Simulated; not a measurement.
# Band structure of 1T-ZnCl₂ monolayer in an electric field

1T-ZnCl₂ monolayer, with a = 3.557 Å in the plane. A PBE calculation by the program (a plane-wave cutoff of 420 eV and 18 × 18 × 1 k-points). The field stands at right angles to the layer. Each panel has its zero at its own valence-band top.

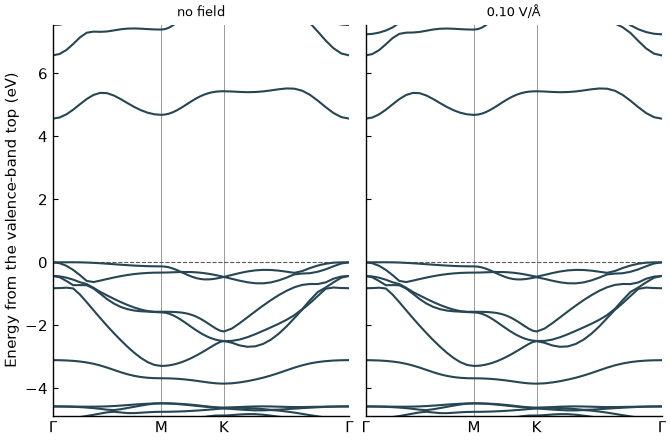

```
   field  gap on the path (eV)  smallest vertical gap (eV)                                     valence top  conduction bottom
no field                  4.56                        4.57  between Γ and M (about 19 % of the way from Γ)                  Γ
0.10 V/Å                  4.56                        4.56  between Γ and M (about 19 % of the way from Γ)                  Γ
```

The gap on this path changes by less than 0.01 eV. PBE as a rule gives too small a gap, so the measured one is probably larger.

Run times and hardware (PBE-D3(BJ), ZnCl2, 3 atoms, k-mesh 18×18×1, cutoff 420 eV), all on 2 threads of Arm Neoverse V1, shared host:

| run | wall time |
| --- | --- |
| SCF, bands and DOS | 14 s |
| SCF and bands | 14 s |
